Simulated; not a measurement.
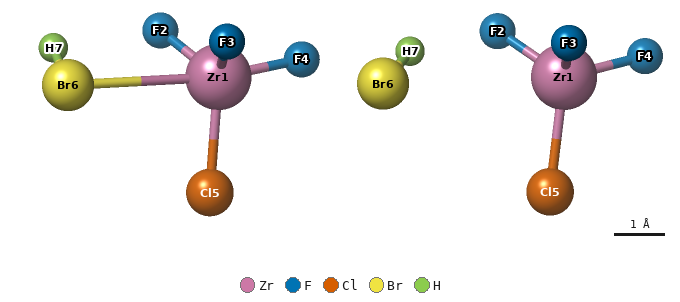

Two geometries of ZrHBrClF3, drawn at one scale. One is the start of a relaxation, the other its converged end. Style: ball-and-stick. Shown at a tilt.

All numbers below come from RKS PBE/def2-SVP. Settings: no spin polarisation; force threshold 0.03 eV/Å; at most 50 steps.

> Which one is relaxed?

The left one is the relaxed one. The run was meant to prepare an end point of a later path (reaction) calculation, from a guessed geometry; whether the relaxed structure still is that end point isn't judged here. The atom that moves furthest after the best rigid fit is Br6 (0.51 Å). By element the largest moves are Br 0.51 Å, H 0.35 Å, F 0.14 Å, Zr 0.12 Å, Cl 0.03 Å. Some distances before and after: Zr1–Br6 3.898 → 3.278 Å, Zr1–H7 3.187 → 3.422 Å, Br6–H7 1.507 → 1.440 Å, Zr1–F2 1.955 → 1.923 Å. Bond angles that change, for instance: F4–Zr1–Cl5 109.0° → 104.1°, F2–Zr1–F3 111.4° → 115.8°, F3–Zr1–F4 106.4° → 102.7°. After 9 accepted moves (10 points after the start) the energy has fallen by 11.4 kJ/mol. The largest force component goes from 1.1 to 0.015 eV/Å. The line search rejected the trial step at point 9 of the run, counted from 0. The run took 19 s on 4 threads of Arm Neoverse V2, with other jobs on the host, peak memory 0.2 GiB.
